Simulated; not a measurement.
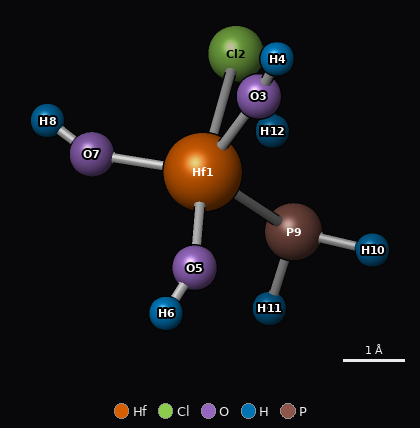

*The structure as given in the input (ball-and-stick view, seen at an oblique angle; atoms are numbered from 1 in the order of the input). Sticks mark near contacts.*

Bond lengths as drawn: Cl–H 1.49 Å, Cl–Hf 2.99 Å, Hf–O 1.93 to 1.94 Å, Hf–P 2.73 Å, H–O 0.96 Å and H–P 1.42 Å.

Run report: HfPH6ClO3, molecular dynamics (part 1 of 3)

The run: molecular dynamics of HfPH6ClO3. Method and program: RKS B3LYP/def2-SVP.

It belongs to a series of runs on one base structure; here: dynamics from the highest image of the converged band. Figures and captions count atoms from 1; the log counts them from 0 in places.

The input
```yaml
crystal:
  periodic: [false, false, false]
  atoms:
    - { symbol: Hf, position_ang: [0.268859, 0.150683, -0.173162] }
    - { symbol: Cl, position_ang: [1.237006, -0.709069, 2.521193] }
    - { symbol: O, position_ang: [1.683091, -0.978256, -0.840088] }
    - { symbol: H, position_ang: [2.246287, -1.625509, -1.265736] }
    - { symbol: O, position_ang: [-0.288588, 1.162159, -1.72153] }
    - { symbol: H, position_ang: [-0.956958, 1.55617, -2.286135] }
    - { symbol: O, position_ang: [-1.404206, -0.60388, 0.447216] }
    - { symbol: H, position_ang: [-1.928022, -1.280535, 0.882195] }
    - { symbol: P, position_ang: [1.135552, 2.198625, 1.417796] }
    - { symbol: H, position_ang: [2.302302, 2.792706, 0.870239] }
    - { symbol: H, position_ang: [0.276324, 3.328265, 1.457627] }
    - { symbol: H, position_ang: [1.316553, 0.779843, 2.518382] }
basis:
  gaussian: { orbitals: def2-SVP }
hamiltonian:
  xc: b3lyp
md:
  timestep: 0.5
  n_steps: 200
  ensemble: nve
  temperature: 100.0
  initial_velocities: maxwell_boltzmann
  seed: 3109
```

Machine: 4 threads of Arm Neoverse V1, 24 GiB of memory available, shared host.

Command:
```bash
dft run input.yaml --threads 4 --pin off --max-ram 5120MiB --backend cpu --events-out ev --progress --plain --runs-dir out
```

Log
```
Engine: dft, aarch64-unknown-linux-gnu
Functional definition: B3LYP
  parameter a0 = 0.2
  parameter ax = 0.72
  parameter ac = 0.81
  exchange = (1 - a0 - ax)*slater_x + ax*b88_x + a0*exact_x
  correlation = (1 - ac)*vwn_rpa_c + ac*lyp_c
1435 factors; integrals over basis functions are off by at most 2.4e-4 eV
mean field evaluation 1: about -29336.4465 eV, gradient 9.5e1 eV
mean field evaluation 2: about -29251.0308 eV, gradient 2.3e2 eV
mean field evaluation 4: about -29352.2756 eV, gradient 8.6e0 eV
mean field evaluation 8: about -29352.5162 eV, gradient 2.6e-1 eV
mean field evaluation 16: about -29352.5164 eV, gradient 2.5e-5 eV
mean field -29352.51640818 eV, -1078.6850821505 hartree, gradient 2.5e-5 eV, S^2 0.000000; 0 other end points of the search recorded, 0 dependent functions left out
the calculation of the forces begins
reference -29352.51677703 eV, -1078.6850957054 hartree; 37, 37 occupied and 103, 103 virtual orbitals, 1435 factors
md step     0: t =     0.00 fs  T =   100.0 K  F+E_penalty+E_count = -29352.51640818 eV  E_kin = 0.129260 eV  conserved = -29352.38714818 eV  (29 SCF iters)
these checks for a lower state are left out or cut short: starts, cluster_reference, orbital_swaps, neighbouring_geometries, increment
1435 factors; integrals over basis functions are off by at most 2.4e-4 eV
mean field -29352.51286916 eV, -1078.6849520938 hartree, gradient 7.1e-6 eV, S^2 0.000000; 0 other end points of the search recorded, 0 dependent functions left out
the calculation of the forces begins
reference -29352.51323820 eV, -1078.6849656559 hartree; 37, 37 occupied and 103, 103 virtual orbitals, 1435 factors
md step     1: t =     0.50 fs  T =    97.3 K  F+E_penalty+E_count = -29352.51286916 eV  E_kin = 0.125809 eV  conserved = -29352.38705982 eV  (33 SCF iters)
[... from here on the SCF iterations and repeated set-up lines of each step are left out, up to the last step ...]
md step     2: t =     1.00 fs  T =    90.4 K  F+E_penalty+E_count = -29352.50362213 eV  E_kin = 0.116800 eV  conserved = -29352.38682223 eV  (32 SCF iters)
md step     3: t =     1.50 fs  T =    81.8 K  F+E_penalty+E_count = -29352.49234265 eV  E_kin = 0.105791 eV  conserved = -29352.38655154 eV  (32 SCF iters)
md step     4: t =     2.00 fs  T =    74.9 K  F+E_penalty+E_count = -29352.48319454 eV  E_kin = 0.096805 eV  conserved = -29352.38638945 eV  (33 SCF iters)
md step     5: t =     2.50 fs  T =    71.4 K  F+E_penalty+E_count = -29352.47868116 eV  E_kin = 0.092272 eV  conserved = -29352.38640939 eV  (33 SCF iters)
md step     6: t =     3.00 fs  T =    71.1 K  F+E_penalty+E_count = -29352.47853267 eV  E_kin = 0.091965 eV  conserved = -29352.38656742 eV  (33 SCF iters)
md step     7: t =     3.50 fs  T =    72.4 K  F+E_penalty+E_count = -29352.48034789 eV  E_kin = 0.093604 eV  conserved = -29352.38674374 eV  (33 SCF iters)
md step     8: t =     4.00 fs  T =    73.2 K  F+E_penalty+E_count = -29352.48139159 eV  E_kin = 0.094559 eV  conserved = -29352.38683221 eV  (33 SCF iters)
md step     9: t =     4.50 fs  T =    72.3 K  F+E_penalty+E_count = -29352.48023294 eV  E_kin = 0.093434 eV  conserved = -29352.38679881 eV  (32 SCF iters)
md step    10: t =     5.00 fs  T =    70.1 K  F+E_penalty+E_count = -29352.47731321 eV  E_kin = 0.090631 eV  conserved = -29352.38668200 eV  (33 SCF iters)
md step    11: t =     5.50 fs  T =    67.9 K  F+E_penalty+E_count = -29352.47438963 eV  E_kin = 0.087832 eV  conserved = -29352.38655807 eV  (33 SCF iters)
md step    12: t =     6.00 fs  T =    67.2 K  F+E_penalty+E_count = -29352.47336401 eV  E_kin = 0.086863 eV  conserved = -29352.38650074 eV  (33 SCF iters)
md step    13: t =     6.50 fs  T =    68.5 K  F+E_penalty+E_count = -29352.47512291 eV  E_kin = 0.088572 eV  conserved = -29352.38655120 eV  (33 SCF iters)
md step    14: t =     7.00 fs  T =    71.3 K  F+E_penalty+E_count = -29352.47888903 eV  E_kin = 0.092189 eV  conserved = -29352.38670027 eV  (33 SCF iters)
md step    15: t =     7.50 fs  T =    73.9 K  F+E_penalty+E_count = -29352.48236990 eV  E_kin = 0.095482 eV  conserved = -29352.38688807 eV  (33 SCF iters)
md step    16: t =     8.00 fs  T =    74.0 K  F+E_penalty+E_count = -29352.48270311 eV  E_kin = 0.095679 eV  conserved = -29352.38702377 eV  (33 SCF iters)
md step    17: t =     8.50 fs  T =    70.3 K  F+E_penalty+E_count = -29352.47787537 eV  E_kin = 0.090852 eV  conserved = -29352.38702298 eV  (29 SCF iters)
md step    18: t =     9.00 fs  T =    62.8 K  F+E_penalty+E_count = -29352.46801394 eV  E_kin = 0.081160 eV  conserved = -29352.38685412 eV  (33 SCF iters)
md step    19: t =     9.50 fs  T =    53.6 K  F+E_penalty+E_count = -29352.45582719 eV  E_kin = 0.069253 eV  conserved = -29352.38657449 eV  (33 SCF iters)
md step    20: t =    10.00 fs  T =    45.9 K  F+E_penalty+E_count = -29352.44568254 eV  E_kin = 0.059364 eV  conserved = -29352.38631881 eV  (25 SCF iters)
md step    21: t =    10.50 fs  T =    42.8 K  F+E_penalty+E_count = -29352.44152546 eV  E_kin = 0.055297 eV  conserved = -29352.38622844 eV  (24 SCF iters)
md step    22: t =    11.00 fs  T =    45.2 K  F+E_penalty+E_count = -29352.44474660 eV  E_kin = 0.058392 eV  conserved = -29352.38635458 eV  (25 SCF iters)
md step    23: t =    11.50 fs  T =    51.7 K  F+E_penalty+E_count = -29352.45340940 eV  E_kin = 0.066787 eV  conserved = -29352.38662225 eV  (33 SCF iters)
md step    24: t =    12.00 fs  T =    59.2 K  F+E_penalty+E_count = -29352.46337157 eV  E_kin = 0.076485 eV  conserved = -29352.38688654 eV  (33 SCF iters)
md step    25: t =    12.50 fs  T =    64.6 K  F+E_penalty+E_count = -29352.47048214 eV  E_kin = 0.083455 eV  conserved = -29352.38702742 eV  (33 SCF iters)
md step    26: t =    13.00 fs  T =    66.1 K  F+E_penalty+E_count = -29352.47244715 eV  E_kin = 0.085441 eV  conserved = -29352.38700657 eV  (33 SCF iters)
md step    27: t =    13.50 fs  T =    63.9 K  F+E_penalty+E_count = -29352.46947280 eV  E_kin = 0.082609 eV  conserved = -29352.38686424 eV  (33 SCF iters)
md step    28: t =    14.00 fs  T =    59.6 K  F+E_penalty+E_count = -29352.46367843 eV  E_kin = 0.076995 eV  conserved = -29352.38668375 eV  (32 SCF iters)
md step    29: t =    14.50 fs  T =    55.1 K  F+E_penalty+E_count = -29352.45781272 eV  E_kin = 0.071263 eV  conserved = -29352.38654976 eV  (34 SCF iters)
md step    30: t =    15.00 fs  T =    52.2 K  F+E_penalty+E_count = -29352.45392679 eV  E_kin = 0.067411 eV  conserved = -29352.38651590 eV  (34 SCF iters)
md step    31: t =    15.50 fs  T =    51.0 K  F+E_penalty+E_count = -29352.45253324 eV  E_kin = 0.065948 eV  conserved = -29352.38658557 eV  (34 SCF iters)
md step    32: t =    16.00 fs  T =    50.9 K  F+E_penalty+E_count = -29352.45255515 eV  E_kin = 0.065843 eV  conserved = -29352.38671175 eV  (33 SCF iters)
md step    33: t =    16.50 fs  T =    50.5 K  F+E_penalty+E_count = -29352.45206911 eV  E_kin = 0.065254 eV  conserved = -29352.38681553 eV  (33 SCF iters)
md step    34: t =    17.00 fs  T =    48.5 K  F+E_penalty+E_count = -29352.44953621 eV  E_kin = 0.062714 eV  conserved = -29352.38682191 eV  (32 SCF iters)
md step    35: t =    17.50 fs  T =    45.1 K  F+E_penalty+E_count = -29352.44495010 eV  E_kin = 0.058247 eV  conserved = -29352.38670280 eV  (33 SCF iters)
md step    36: t =    18.00 fs  T =    41.6 K  F+E_penalty+E_count = -29352.44022455 eV  E_kin = 0.053715 eV  conserved = -29352.38650947 eV  (29 SCF iters)
md step    37: t =    18.50 fs  T =    40.2 K  F+E_penalty+E_count = -29352.43836288 eV  E_kin = 0.052003 eV  conserved = -29352.38635949 eV  (33 SCF iters)
md step    38: t =    19.00 fs  T =    42.8 K  F+E_penalty+E_count = -29352.44165410 eV  E_kin = 0.055289 eV  conserved = -29352.38636531 eV  (33 SCF iters)
md step    39: t =    19.50 fs  T =    49.1 K  F+E_penalty+E_count = -29352.44998673 eV  E_kin = 0.063438 eV  conserved = -29352.38654848 eV  (34 SCF iters)
md step    40: t =    20.00 fs  T =    57.0 K  F+E_penalty+E_count = -29352.46053533 eV  E_kin = 0.073717 eV  conserved = -29352.38681804 eV  (33 SCF iters)
md step    41: t =    20.50 fs  T =    63.5 K  F+E_penalty+E_count = -29352.46913416 eV  E_kin = 0.082100 eV  conserved = -29352.38703439 eV  (32 SCF iters)
md step    42: t =    21.00 fs  T =    66.0 K  F+E_penalty+E_count = -29352.47240627 eV  E_kin = 0.085309 eV  conserved = -29352.38709755 eV  (32 SCF iters)
md step    43: t =    21.50 fs  T =    63.7 K  F+E_penalty+E_count = -29352.46932741 eV  E_kin = 0.082336 eV  conserved = -29352.38699186 eV  (32 SCF iters)
md step    44: t =    22.00 fs  T =    57.8 K  F+E_penalty+E_count = -29352.46151209 eV  E_kin = 0.074737 eV  conserved = -29352.38677459 eV  (33 SCF iters)
md step    45: t =    22.50 fs  T =    50.9 K  F+E_penalty+E_count = -29352.45234124 eV  E_kin = 0.065801 eV  conserved = -29352.38653994 eV  (33 SCF iters)
md step    46: t =    23.00 fs  T =    45.7 K  F+E_penalty+E_count = -29352.44549114 eV  E_kin = 0.059113 eV  conserved = -29352.38637852 eV  (33 SCF iters)
md step    47: t =    23.50 fs  T =    44.2 K  F+E_penalty+E_count = -29352.44349728 eV  E_kin = 0.057150 eV  conserved = -29352.38634735 eV  (33 SCF iters)
md step    48: t =    24.00 fs  T =    46.7 K  F+E_penalty+E_count = -29352.44685876 eV  E_kin = 0.060408 eV  conserved = -29352.38645035 eV  (33 SCF iters)
md step    49: t =    24.50 fs  T =    52.1 K  F+E_penalty+E_count = -29352.45398828 eV  E_kin = 0.067352 eV  conserved = -29352.38663616 eV  (32 SCF iters)
md step    50: t =    25.00 fs  T =    58.2 K  F+E_penalty+E_count = -29352.46202947 eV  E_kin = 0.075213 eV  conserved = -29352.38681654 eV  (33 SCF iters)
md step    51: t =    25.50 fs  T =    62.9 K  F+E_penalty+E_count = -29352.46823972 eV  E_kin = 0.081337 eV  conserved = -29352.38690305 eV  (32 SCF iters)
md step    52: t =    26.00 fs  T =    65.4 K  F+E_penalty+E_count = -29352.47134123 eV  E_kin = 0.084486 eV  conserved = -29352.38685528 eV  (31 SCF iters)
md step    53: t =    26.50 fs  T =    66.1 K  F+E_penalty+E_count = -29352.47210024 eV  E_kin = 0.085385 eV  conserved = -29352.38671540 eV  (31 SCF iters)
md step    54: t =    27.00 fs  T =    66.6 K  F+E_penalty+E_count = -29352.47264528 eV  E_kin = 0.086052 eV  conserved = -29352.38659343 eV  (29 SCF iters)
md step    55: t =    27.50 fs  T =    68.2 K  F+E_penalty+E_count = -29352.47479946 eV  E_kin = 0.088209 eV  conserved = -29352.38659027 eV  (31 SCF iters)
md step    56: t =    28.00 fs  T =    71.1 K  F+E_penalty+E_count = -29352.47856706 eV  E_kin = 0.091848 eV  conserved = -29352.38671903 eV  (31 SCF iters)
md step    57: t =    28.50 fs  T =    73.5 K  F+E_penalty+E_count = -29352.48195429 eV  E_kin = 0.095063 eV  conserved = -29352.38689096 eV  (31 SCF iters)
md step    58: t =    29.00 fs  T =    73.7 K  F+E_penalty+E_count = -29352.48229512 eV  E_kin = 0.095308 eV  conserved = -29352.38698739 eV  (32 SCF iters)
md step    59: t =    29.50 fs  T =    70.5 K  F+E_penalty+E_count = -29352.47805758 eV  E_kin = 0.091117 eV  conserved = -29352.38694075 eV  (31 SCF iters)
md step    60: t =    30.00 fs  T =    64.3 K  F+E_penalty+E_count = -29352.46990661 eV  E_kin = 0.083140 eV  conserved = -29352.38676655 eV  (31 SCF iters)
md step    61: t =    30.50 fs  T =    57.2 K  F+E_penalty+E_count = -29352.46050470 eV  E_kin = 0.073963 eV  conserved = -29352.38654124 eV  (32 SCF iters)
md step    62: t =    31.00 fs  T =    51.8 K  F+E_penalty+E_count = -29352.45334091 eV  E_kin = 0.066981 eV  conserved = -29352.38635971 eV  (32 SCF iters)
md step    63: t =    31.50 fs  T =    50.2 K  F+E_penalty+E_count = -29352.45124256 eV  E_kin = 0.064946 eV  conserved = -29352.38629608 eV  (32 SCF iters)
md step    64: t =    32.00 fs  T =    53.2 K  F+E_penalty+E_count = -29352.45520222 eV  E_kin = 0.068825 eV  conserved = -29352.38637717 eV  (31 SCF iters)
md step    65: t =    32.50 fs  T =    59.9 K  F+E_penalty+E_count = -29352.46395039 eV  E_kin = 0.077377 eV  conserved = -29352.38657388 eV  (31 SCF iters)
md step    66: t =    33.00 fs  T =    67.8 K  F+E_penalty+E_count = -29352.47442225 eV  E_kin = 0.087612 eV  conserved = -29352.38680979 eV  (31 SCF iters)
md step    67: t =    33.50 fs  T =    74.3 K  F+E_penalty+E_count = -29352.48296943 eV  E_kin = 0.095982 eV  conserved = -29352.38698751 eV  (31 SCF iters)
md step    68: t =    34.00 fs  T =    77.3 K  F+E_penalty+E_count = -29352.48688733 eV  E_kin = 0.099860 eV  conserved = -29352.38702770 eV  (31 SCF iters)
md step    69: t =    34.50 fs  T =    76.4 K  F+E_penalty+E_count = -29352.48562490 eV  E_kin = 0.098711 eV  conserved = -29352.38691353 eV  (31 SCF iters)
md step    70: t =    35.00 fs  T =    72.9 K  F+E_penalty+E_count = -29352.48100461 eV  E_kin = 0.094291 eV  conserved = -29352.38671342 eV  (31 SCF iters)
md step    71: t =    35.50 fs  T =    69.3 K  F+E_penalty+E_count = -29352.47614154 eV  E_kin = 0.089591 eV  conserved = -29352.38655101 eV  (31 SCF iters)
md step    72: t =    36.00 fs  T =    67.3 K  F+E_penalty+E_count = -29352.47355929 eV  E_kin = 0.087037 eV  conserved = -29352.38652257 eV  (32 SCF iters)
md step    73: t =    36.50 fs  T =    67.4 K  F+E_penalty+E_count = -29352.47374157 eV  E_kin = 0.087117 eV  conserved = -29352.38662489 eV  (29 SCF iters)
md step    74: t =    37.00 fs  T =    68.4 K  F+E_penalty+E_count = -29352.47516927 eV  E_kin = 0.088405 eV  conserved = -29352.38676381 eV  (31 SCF iters)
md step    75: t =    37.50 fs  T =    68.8 K  F+E_penalty+E_count = -29352.47572306 eV  E_kin = 0.088890 eV  conserved = -29352.38683326 eV  (31 SCF iters)
md step    76: t =    38.00 fs  T =    67.7 K  F+E_penalty+E_count = -29352.47429840 eV  E_kin = 0.087510 eV  conserved = -29352.38678843 eV  (31 SCF iters)
md step    77: t =    38.50 fs  T =    65.7 K  F+E_penalty+E_count = -29352.47153008 eV  E_kin = 0.084870 eV  conserved = -29352.38666027 eV  (32 SCF iters)
md step    78: t =    39.00 fs  T =    64.1 K  F+E_penalty+E_count = -29352.46935654 eV  E_kin = 0.082833 eV  conserved = -29352.38652349 eV  (32 SCF iters)
md step    79: t =    39.50 fs  T =    64.5 K  F+E_penalty+E_count = -29352.46987654 eV  E_kin = 0.083423 eV  conserved = -29352.38645323 eV  (32 SCF iters)
md step    80: t =    40.00 fs  T =    67.8 K  F+E_penalty+E_count = -29352.47416533 eV  E_kin = 0.087672 eV  conserved = -29352.38649319 eV  (32 SCF iters)
md step    81: t =    40.50 fs  T =    73.4 K  F+E_penalty+E_count = -29352.48157574 eV  E_kin = 0.094936 eV  conserved = -29352.38663940 eV  (31 SCF iters)
md step    82: t =    41.00 fs  T =    79.6 K  F+E_penalty+E_count = -29352.48979462 eV  E_kin = 0.102954 eV  conserved = -29352.38684095 eV  (32 SCF iters)
md step    83: t =    41.50 fs  T =    84.0 K  F+E_penalty+E_count = -29352.49565233 eV  E_kin = 0.108637 eV  conserved = -29352.38701539 eV  (31 SCF iters)
md step    84: t =    42.00 fs  T =    84.6 K  F+E_penalty+E_count = -29352.49643174 eV  E_kin = 0.109355 eV  conserved = -29352.38707707 eV  (32 SCF iters)
md step    85: t =    42.50 fs  T =    80.6 K  F+E_penalty+E_count = -29352.49120747 eV  E_kin = 0.104231 eV  conserved = -29352.38697602 eV  (32 SCF iters)
md step    86: t =    43.00 fs  T =    73.4 K  F+E_penalty+E_count = -29352.48159347 eV  E_kin = 0.094857 eV  conserved = -29352.38673633 eV  (32 SCF iters)
md step    87: t =    43.50 fs  T =    65.6 K  F+E_penalty+E_count = -29352.47132392 eV  E_kin = 0.084858 eV  conserved = -29352.38646579 eV  (31 SCF iters)
md step    88: t =    44.00 fs  T =    60.5 K  F+E_penalty+E_count = -29352.46457252 eV  E_kin = 0.078266 eV  conserved = -29352.38630603 eV  (32 SCF iters)
md step    89: t =    44.50 fs  T =    59.9 K  F+E_penalty+E_count = -29352.46379869 eV  E_kin = 0.077459 eV  conserved = -29352.38633992 eV  (30 SCF iters)
md step    90: t =    45.00 fs  T =    63.4 K  F+E_penalty+E_count = -29352.46850192 eV  E_kin = 0.081971 eV  conserved = -29352.38653097 eV  (32 SCF iters)
md step    91: t =    45.50 fs  T =    68.9 K  F+E_penalty+E_count = -29352.47576373 eV  E_kin = 0.089009 eV  conserved = -29352.38675464 eV  (31 SCF iters)
md step    92: t =    46.00 fs  T =    73.7 K  F+E_penalty+E_count = -29352.48211953 eV  E_kin = 0.095229 eV  conserved = -29352.38689055 eV  (31 SCF iters)
md step    93: t =    46.50 fs  T =    76.2 K  F+E_penalty+E_count = -29352.48540834 eV  E_kin = 0.098516 eV  conserved = -29352.38689213 eV  (32 SCF iters)
md step    94: t =    47.00 fs  T =    76.4 K  F+E_penalty+E_count = -29352.48553582 eV  E_kin = 0.098743 eV  conserved = -29352.38679292 eV  (31 SCF iters)
md step    95: t =    47.50 fs  T =    75.3 K  F+E_penalty+E_count = -29352.48400093 eV  E_kin = 0.097331 eV  conserved = -29352.38666999 eV  (31 SCF iters)
md step    96: t =    48.00 fs  T =    74.4 K  F+E_penalty+E_count = -29352.48271341 eV  E_kin = 0.096114 eV  conserved = -29352.38659981 eV  (32 SCF iters)
md step    97: t =    48.50 fs  T =    74.4 K  F+E_penalty+E_count = -29352.48279503 eV  E_kin = 0.096171 eV  conserved = -29352.38662415 eV  (31 SCF iters)
md step    98: t =    49.00 fs  T =    75.2 K  F+E_penalty+E_count = -29352.48390968 eV  E_kin = 0.097175 eV  conserved = -29352.38673490 eV  (32 SCF iters)
md step    99: t =    49.50 fs  T =    75.4 K  F+E_penalty+E_count = -29352.48438533 eV  E_kin = 0.097509 eV  conserved = -29352.38687674 eV  (31 SCF iters)
md step   100: t =    50.00 fs  T =    73.6 K  F+E_penalty+E_count = -29352.48208232 eV  E_kin = 0.095114 eV  conserved = -29352.38696815 eV  (31 SCF iters)
md step   101: t =    50.50 fs  T =    68.6 K  F+E_penalty+E_count = -29352.47566882 eV  E_kin = 0.088733 eV  conserved = -29352.38693615 eV  (33 SCF iters)
md step   102: t =    51.00 fs  T =    61.1 K  F+E_penalty+E_count = -29352.46574180 eV  E_kin = 0.078984 eV  conserved = -29352.38675825 eV  (33 SCF iters)
md step   103: t =    51.50 fs  T =    53.1 K  F+E_penalty+E_count = -29352.45513486 eV  E_kin = 0.068640 eV  conserved = -29352.38649458 eV  (33 SCF iters)
md step   104: t =    52.00 fs  T =    47.7 K  F+E_penalty+E_count = -29352.44794836 eV  E_kin = 0.061671 eV  conserved = -29352.38627780 eV  (33 SCF iters)
md step   105: t =    52.50 fs  T =    47.4 K  F+E_penalty+E_count = -29352.44750696 eV  E_kin = 0.061266 eV  conserved = -29352.38624085 eV  (32 SCF iters)
md step   106: t =    53.00 fs  T =    52.6 K  F+E_penalty+E_count = -29352.45435758 eV  E_kin = 0.067936 eV  conserved = -29352.38642113 eV  (33 SCF iters)
```

The B3LYP/def2-SVP dynamics run behind this (12 atoms in its input) took 11 min of wall time on 4 threads of Arm Neoverse V1. The machine was shared, and the program was a development build.
